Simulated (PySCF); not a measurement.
# Single-point calculation of CH$_{3}$CuN$_{2}$ (charge +1)

System: CH$_{3}$CuN$_{2}$ (Cu(NH3)(CN)), charge +1, multiplicity 2.
Method: B3LYP/def2-TZVP, UKS (PySCF 2.14.0).

The geometry is that of the parent species in another charge or spin state. The geometry comes from this level: GFN2-xTB.

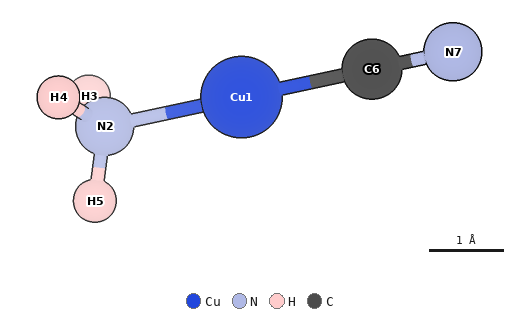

**Figure 1.** The structure (ball-and-stick view, seen at a tilt; atoms are numbered from 1 in the order of the input). Sticks mark near contacts.

### The input (calc.py)
```python
from pyscf import gto, dft

mol = gto.M(
    atom='''
Cu   0.005550  -0.000110  -0.568410
N   -0.002140  -0.014570   1.389440
H   -0.191990   0.924400   1.736280
H    0.904770  -0.324620   1.735410
H   -0.725230  -0.650040   1.723310
C    0.006490   0.022330  -2.431350
N    0.002560   0.042600  -3.584670
''',
    spin=1,
    charge=1,
    verbose=3,
    max_memory=1860,
    basis='def2-tzvp',
)

calc0 = dft.UKS(mol)
calc0.xc = 'b3lyp'
calc0.grids.level = 4
calc0.conv_tol = 1e-10
calc0.kernel()
if not calc0.converged:
    calc0 = calc0.newton().run(calc0.mo_coeff, calc0.mo_occ)

e_final = calc0.e_tot
print('E = %.10f Eh' % e_final)
```

Run as:
```bash
OMP_NUM_THREADS=1 python calc.py
```

### The program's output
```
WARN: HOMO -0.0905333587808466 >= LUMO -0.0905333587808472

WARN: HOMO -0.600597480902245 >= LUMO -0.600009092071659

converged SCF energy = -1789.74263957779  <S^2> = 0.75243457  2S+1 = 2.0024331
E = -1789.7426395778 Eh
```

### Summary

```tsv
quantity	value
outcome	converged
total energy	−1789.742640 hartree
basis functions	156
⟨S²⟩	0.752
hardware	1 thread of AMD EPYC 7571, 16 GiB of memory available, shared host
wall time	2.3 min
peak memory	1.1 GiB
```

### Remarks

Also noted for this run: dipole of an ion depends on the origin.
